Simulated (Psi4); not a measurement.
## Property calculation, with input and output: BSiH$_{4}$F

- system: BSiH$_{4}$F, SMILES FB[SiH3]
- method: HF/cc-pwCVTZ, RHF (Psi4 1.11)

The geometry comes from this level: PBE0-D4/def2-TZVP.

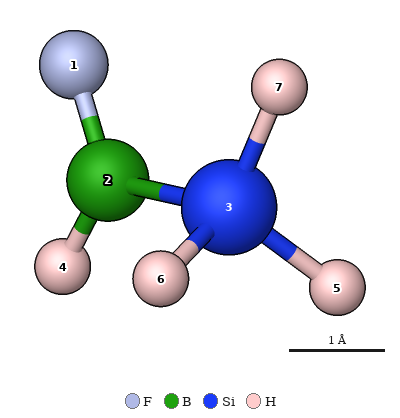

*The structure as given in the input (ball-and-stick view, seen at a tilt; atoms are numbered from 1 in the order of the input).*

Input (input.dat)
```
memory 1600 mb

molecule {
  0 1
  F     -1.379400    -1.601500     0.571800
  B     -0.186700    -1.168700     0.204000
  Si     0.146300     0.805600    -0.161100
  H      0.673400    -2.004900     0.107300
  H      0.733100     0.954500    -1.522300
  H      1.152900     1.303800     0.818800
  H     -1.078400     1.642900    -0.064200
  symmetry c1
}

set basis cc-pwCVTZ
set puream true
set scf_type df

result, w = energy('scf', return_wfn=True)
oeprop(w, 'DIPOLE', 'QUADRUPOLE', 'MULLIKEN_CHARGES', 'LOWDIN_CHARGES', title='SCF')
```

Run on 1 thread of Intel Xeon (Sapphire Rapids), 16 GiB of memory available, shared host.

Run as:
```bash
psi4 input.dat output.dat -n 1
```

What the program printed
```
Psi4 1.11 release

   => Loading Basis Set <=

    Name: CC-PWCVTZ
    Role: ORBITAL
    Keyword: BASIS

         ---------------------------------------------------------
                                   SCF
                              RHF Reference
                        1 Threads,   1525 MiB Core
         ---------------------------------------------------------

  ==> Geometry <==

    Molecular point group: c1
    Full point group: C1

    Geometry (in Angstrom), charge = 0, multiplicity = 1:

       Center              X                  Y                   Z               Mass
    ------------   -----------------  -----------------  -----------------  -----------------
         F           -1.013748472848    -1.297656041866     0.443824267924    18.998403162730
         B            0.178951527152    -0.864856041866     0.076024267924    11.009305360000
         SI           0.511951527152     1.109443958134    -0.289075732076    27.976926534650
         H            1.039051527152    -1.701056041866    -0.020675732076     1.007825032230
         H            1.098751527152     1.258343958134    -1.650275732076     1.007825032230
         H            1.518551527152     1.607643958134     0.690824267924     1.007825032230
         H           -0.712748472848     1.946743958134    -0.192175732076     1.007825032230

  Running in c1 symmetry.

  Rotational constants: A =      1.19146  B =      0.14518  C =      0.13546 [cm^-1]
  Rotational constants: A =  35719.04791  B =   4352.24282  C =   4061.09727 [MHz]
  Nuclear repulsion =   88.522540681025205

  Charge       = 0
  Multiplicity = 1
  Electrons    = 32
  Nalpha       = 16
  Nbeta        = 16

  ==> Algorithm <==

  SCF Algorithm Type is DF.
  DIIS enabled.
  MOM disabled.
  Fractional occupation disabled.
  Guess Type is SAD.
  Energy threshold   = 1.00e-06
  Density threshold  = 1.00e-06
  Integral threshold = 1.00e-12

  ==> Primary Basis <==

  Basis Set: CC-PWCVTZ
    Blend: CC-PWCVTZ
    Number of shells: 73
    Number of basis functions: 201
    Number of Cartesian functions: 227
    Spherical Harmonics?: true
    Max angular momentum: 3

   => Loading Basis Set <=

    Name: (CC-PWCVTZ AUX)
    Role: JKFIT
    Keyword: DF_BASIS_SCF

  ==> Integral Setup <==

  DFHelper Memory: AOs need 0.121 GiB; user supplied 1.118 GiB.
  SCF_SUBTYPE=INCORE selected. In-core MEM_DF algorithm will be used.
  Using in-core AOs.

  ==> MemDFJK: Density-Fitted J/K Matrices <==

    J tasked:                   Yes
    K tasked:                   Yes
    wK tasked:                   No
    Memory [MiB]:              1144
    Algorithm:                 Core
    Schwarz Cutoff:           1E-12
    Mask sparsity (%):       7.5592
    Fitting Condition:        1E-10

   => Auxiliary Basis Set <=

  Basis Set: (CC-PWCVTZ AUX)
    Blend: CC-PVTZ-JKFIT
    Number of shells: 127
    Number of basis functions: 399
    Number of Cartesian functions: 477
    Spherical Harmonics?: true
    Max angular momentum: 4

  Minimum eigenvalue in the overlap matrix is 9.7838995842E-04.
  Reciprocal condition number of the overlap matrix is 1.6782140366E-04.
    Using symmetric orthogonalization.

  ==> Pre-Iterations <==

  SCF Guess: Superposition of Atomic Densities via on-the-fly atomic UHF (no occupation information).

   -------------------------
    Irrep   Nso     Nmo
   -------------------------
     A        201     201
   -------------------------
    Total     201     201
   -------------------------

  ==> Iterations <==

                           Total Energy        Delta E     RMS |[F,P]|

   @DF-RHF iter SAD:  -414.51248291126598   -4.14512e+02   0.00000e+00
   @DF-RHF iter   1:  -415.41934011592934   -9.06857e-01   1.64174e-03 ADIIS/DIIS
   @DF-RHF iter   2:  -415.46491811303235   -4.55780e-02   9.06113e-04 ADIIS/DIIS
   @DF-RHF iter   3:  -415.47498916415066   -1.00711e-02   1.89306e-04 ADIIS/DIIS
   @DF-RHF iter   4:  -415.47664728969858   -1.65813e-03   5.71699e-05 DIIS
   @DF-RHF iter   5:  -415.47683513504626   -1.87845e-04   1.09931e-05 DIIS
   @DF-RHF iter   6:  -415.47684277709180   -7.64205e-06   2.07623e-06 DIIS
   @DF-RHF iter   7:  -415.47684305285651   -2.75765e-07   4.91993e-07 DIIS
  Energy and wave function converged.

  ==> Post-Iterations <==

    Orbital Energies [Eh]
    ---------------------

    Doubly Occupied:

       1A    -68.768676     2A    -26.310182     3A     -7.668500
       4A     -6.117918     5A     -4.224070     6A     -4.223993
       7A     -4.223796     8A     -1.623181     9A     -0.799231
      10A     -0.731951    11A     -0.700241    12A     -0.678357
      13A     -0.587742    14A     -0.485933    15A     -0.484903
      16A     -0.417906

    Virtual:

      17A      0.068245    18A      0.137686    19A      0.157784
      20A      0.174437    21A      0.177132    22A      0.214319
      23A      0.243352    24A      0.256045    25A      0.287856
      26A      0.303183    27A      0.326218    28A      0.335505
      29A      0.396450    30A      0.400895    31A      0.403184
      32A      0.456004    33A      0.466246    34A      0.477491
      35A      0.513609    36A      0.562069    37A      0.575603
      38A      0.620763    39A      0.682839    40A      0.700273
      41A      0.718617    42A      0.775232    43A      0.838001
      44A      0.854864    45A      0.859805    46A      0.965033
      47A      0.977089    48A      0.994093    49A      1.046751
      50A      1.067883    51A      1.080375    52A      1.095736
      53A      1.115613    54A      1.169372    55A      1.195482
      56A      1.210013    57A      1.242139    58A      1.258361
      59A      1.296536    60A      1.308383    61A      1.334069
      62A      1.371909    63A      1.421135    64A      1.479435
      65A      1.482954    66A      1.525214    67A      1.538449
      68A      1.558646    69A      1.575639    70A      1.579180
      71A      1.625847    72A      1.674492    73A      1.708798
      74A      1.788652    75A      1.808867    76A      1.830623
      77A      1.953458    78A      1.963429    79A      1.998114
      80A      2.114368    81A      2.117067    82A      2.128339
      83A      2.139968    84A      2.201899    85A      2.276788
      86A      2.317062    87A      2.435936    88A      2.482330
      89A      2.485744    90A      2.518278    91A      2.610490
      92A      2.664875    93A      2.793852    94A      2.934592
      95A      3.030947    96A      3.037164    97A      3.066852
      98A      3.117094    99A      3.238437   100A      3.253637
     101A      3.293781   102A      3.430782   103A      3.435515
     104A      3.504649   105A      3.512938   106A      3.598328
     107A      3.617804   108A      3.678568   109A      3.763436
     110A      3.776666   111A      3.789325   112A      3.871873
     113A      3.910775   114A      3.933502   115A      3.968480
     116A      3.988244   117A      3.995105   118A      4.012990
     119A      4.019811   120A      4.196477   121A      4.223606
     122A      4.231823   123A      4.235358   124A      4.303555
     125A      4.380279   126A      4.394379   127A      4.461289
     128A      4.560957   129A      4.572414   130A      4.635228
     131A      4.693498   132A      4.774612   133A      4.795206
     134A      4.810245   135A      4.825178   136A      5.028284
     137A      5.036772   138A      5.138206   139A      5.259372
     140A      5.452566   141A      5.547426   142A      5.747683
     143A      6.143960   144A      6.192465   145A      6.193460
     146A      6.241802   147A      6.437176   148A      6.444093
     149A      6.559527   150A      6.572568   151A      6.743655
     152A      7.130604   153A      7.392578   154A      7.392620
     155A      7.504646   156A      7.513863   157A      7.655294
     158A      7.669009   159A      7.869230   160A      8.092934
     161A      8.588925   162A      8.970529   163A      9.024924
     164A      9.172292   165A      9.242571   166A      9.326529
     167A      9.419027   168A      9.581794   169A      9.607008
     170A      9.897138   171A      9.904491   172A      9.951763
     173A     10.055183   174A     10.094007   175A     10.167227
     176A     17.467661   177A     17.490015   178A     17.765676
     179A     17.842794   180A     17.849090   181A     23.980052
     182A     24.104184   183A     24.817653   184A     28.173705
     185A     33.352841   186A     33.910801   187A     34.229486
     188A     37.408564   189A     37.448797   190A     37.561006
     191A     39.887328   192A     39.912872   193A     40.084251
     194A     40.126882   195A     40.218424   196A     45.928044
     197A     46.080121   198A    113.652746   199A    113.741898
     200A    114.301685   201A    134.897681

    Final Occupation by Irrep:
              A
    DOCC [    16 ]
    NA   [    16 ]
    NB   [    16 ]

  @DF-RHF Final Energy:  -415.47684305285651

   => Energetics <=

    Nuclear Repulsion Energy =             88.5225406810252053
    One-Electron Energy =                -751.9057265913785386
    Two-Electron Energy =                 247.9063428574967816
    Total Energy =                       -415.4768430528565091

Computation Completed

Properties will be evaluated at   0.000000,   0.000000,   0.000000 [a0]

Properties computed using the SCF density matrix

 Multipole Moments:

 ------------------------------------------------------------------------------------
     Multipole            Electronic (a.u.)      Nuclear  (a.u.)        Total (a.u.)
 ------------------------------------------------------------------------------------

 L = 1.  Multiply by 2.5417464519 to convert [e a0] to [Debye]
 Dipole X            :         -3.2903506            3.5563679            0.2660174
 Dipole Y            :         -4.9578176            4.9902124            0.0323948
 Dipole Z            :          1.5163369           -1.5964849           -0.0801480
 Magnitude           :                                                    0.2797112

 ------------------------------------------------------------------------------------

	total time  =          2 seconds =       0.03 minutes

Properties will be evaluated at   0.000000,   0.000000,   0.000000 [a0]

Properties computed using the SCF density matrix

 Multipole Moments:

 ------------------------------------------------------------------------------------
     Multipole            Electronic (a.u.)      Nuclear  (a.u.)        Total (a.u.)
 ------------------------------------------------------------------------------------

 L = 1.  Multiply by 2.5417464519 to convert [e a0] to [Debye]
 Dipole X            :         -3.2903506            3.5563679            0.2660174
 Dipole Y            :         -4.9578176            4.9902124            0.0323948
 Dipole Z            :          1.5163369           -1.5964849           -0.0801480
 Magnitude           :                                                    0.2797112

 L = 2.  Multiply by 1.3450342976 to convert [e a0^2] to [Debye ang]
 Quadrupole XX       :        -86.4131613           64.9201916          -21.4929697
 Quadrupole XY       :        -71.3635146           70.3008757           -1.0626389
 Quadrupole XZ       :         24.6746215          -23.9329618            0.7416597
 Quadrupole YY       :       -189.3950531          167.7634675          -21.6315857
 Quadrupole YZ       :         41.0018492          -40.3783134            0.6235358
 Quadrupole ZZ       :        -41.6120173           22.1749996          -19.4370177
 Traceless XX        :         19.3935826          -20.0326946           -0.6391120
 Traceless YY        :        -83.5883092           82.8105812           -0.7777280
 Traceless ZZ        :         64.1947266          -62.7778866            1.4168400

 ------------------------------------------------------------------------------------
  Mulliken Charges: (a.u.)
   Center  Symbol    Alpha    Beta     Spin     Total
       1     F     4.65546  4.65546  0.00000 -0.31093
       2     B     2.32013  2.32013  0.00000  0.35975
       3    SI     6.84784  6.84784  0.00000  0.30432
       4     H     0.52729  0.52729  0.00000 -0.05458
       5     H     0.55114  0.55114  0.00000 -0.10227
       6     H     0.55131  0.55131  0.00000 -0.10262
       7     H     0.54683  0.54683  0.00000 -0.09367

   Total alpha = 16.00000, Total beta = 16.00000, Total charge = -0.00000

  Lowdin Charges: (a.u.)
   Center  Symbol    Alpha    Beta     Spin     Total
       1     F     4.31474  4.31474  0.00000  0.37051
       2     B     2.72710  2.72710  0.00000 -0.45421
       3    SI     6.76483  6.76483  0.00000  0.47035
       4     H     0.53011  0.53011  0.00000 -0.06022
       5     H     0.55397  0.55397  0.00000 -0.10794
       6     H     0.55370  0.55370  0.00000 -0.10739
       7     H     0.55555  0.55555  0.00000 -0.11111

  Total alpha = 16.00000, Total beta = 16.00000, Total charge = -0.00000

    Psi4 run time: 0:00:02.47
```

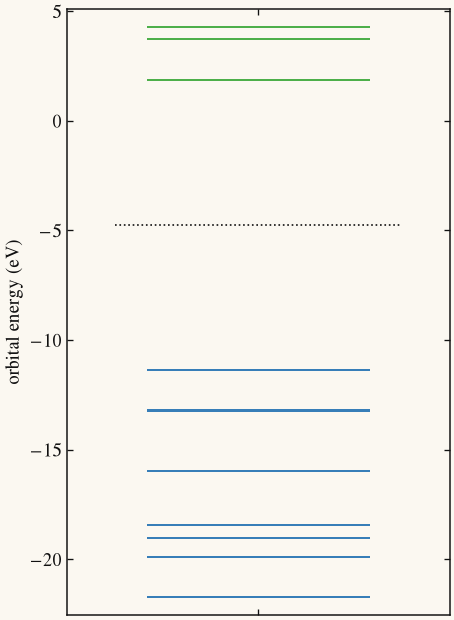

*Orbital energies near the frontier; the dotted line parts filled from empty levels, and levels within 0.02 eV of each other stand side by side.*

Highest filled −11.37 eV, lowest empty 1.86 eV, 13.23 eV apart.

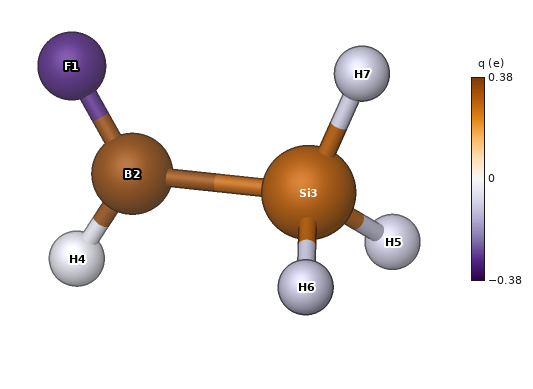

*Mulliken charges, as the colour of each atom (ball-and-stick view, seen at a tilt; atoms are numbered from 1 in the order of the input).*

By element: F −0.31, B +0.36, Si +0.30 and H −0.10 to −0.05 e.

Results in brief

```tsv
quantity	value
outcome	converged
total energy	−415.476843 hartree
basis functions	201
HOMO	−11.37 eV
LUMO	1.86 eV
dipole moment	0.71 D
wall time	3.6 s
peak memory	0.39 GiB
```
